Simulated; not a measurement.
Single-point calculation of ZnOs2

- system: ZnOs2 (6 atoms in the cell)
- method: DFT, PBE, plane waves, norm-conserving potentials, spin-orbit coupling

The structure was made by swapping elements on the sites of another compound; it need not be a known phase.

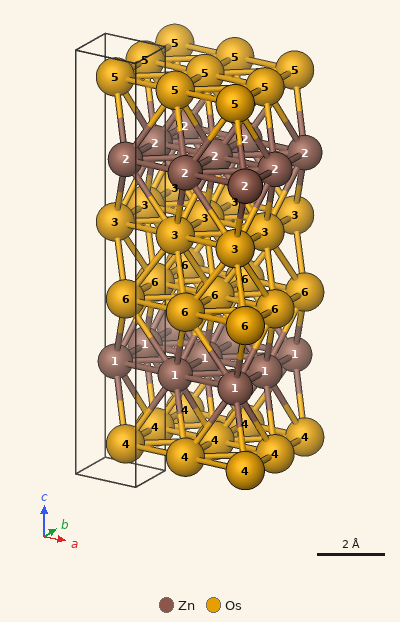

The structure as given in the input (ball-and-stick view of the cell of the calculation, repeated 3 × 3 × 1, seen slightly off an axis; atoms are numbered from 1 in the order of the input).

The input
```yaml
crystal:
  lattice:
    - [2.7596212539, 0.0, 0.0]
    - [-1.3798106269, 2.3899021107, 0.0]
    - [0.0, 0.0, 13.0629501438]
  atoms:
    - { symbol: Zn, position: [0.3333333333, 0.6666666667, 0.25] }
    - { symbol: Zn, position: [0.6666666667, 0.3333333333, 0.75] }
    - { symbol: Os, position: [0.3333333333, 0.6666666667, 0.578957682] }
    - { symbol: Os, position: [0.6666666667, 0.3333333333, 0.078957682] }
    - { symbol: Os, position: [0.3333333333, 0.6666666667, 0.921042318] }
    - { symbol: Os, position: [0.6666666667, 0.3333333333, 0.421042318] }
basis:
  ecutwfc: 420
kpoints:
  mp_grid: { grid: [18, 18, 4] }
hamiltonian:
  xc: pbe
  pseudopotentials: { kind: nc }
scf:
  occupations: { method: gaussian, width: 0.1 }
  max_iter: 80
output:
  forces: true
  eigenvalues: true
  stress: true
magnetization:
  spin_polarized: true
  spin_orbit: true
```

Hardware: 1 thread of Intel Xeon (Granite Rapids), 192 GiB of memory available, shared host.

Launch command:
```bash
dft run input.yaml --threads 1 --pin off --max-ram 2560MiB --backend cpu --events-out ev --progress --plain --runs-dir out
```

Output
```
Error: 2 input errors — fix all and re-run
  1. inconsistent input (magnetization.spin_orbit, magnetization.noncollinear): true requires noncollinear: true — spin–orbit coupling acts on 2-spinor wavefunctions; set both flags
  2. inconsistent input (magnetization.spin_orbit, hamiltonian.pseudopotentials.kind): true requires a fully-relativistic hamiltonian.pseudopotentials.kind (nc_fr or paw_fr), or kind: all_electron without datasets and paw, which then solves Dirac's equation on LAPW. paw_fr resolves this project's PAW files (source: dft) by j as it reads them
```

Outcome

| quantity | value |
| --- | --- |
| outcome | refused by the program |
| space group (tolerance 0.01 Å) | P6₃/mmc (194) |

Diagnosis

The input was spoiled on purpose: spin-orbit coupling on scalar files (`magnetization` and `hamiltonian.pseudopotentials`). The program refused the input: “2 input errors — fix all and re-run 1. inconsistent input (magnetization.spin_orbit, magnetization.noncollinear): true requires noncollinear: true — spin–orbit coupling acts on 2-spinor wavefunctions; set both flags 2 …”

Time and hardware: the run behind this (6 atoms in its input) lasted 0.02 s of wall time on one thread of Intel Xeon 6975P-C (Granite Rapids). The machine was shared with other jobs. The program was a development build.
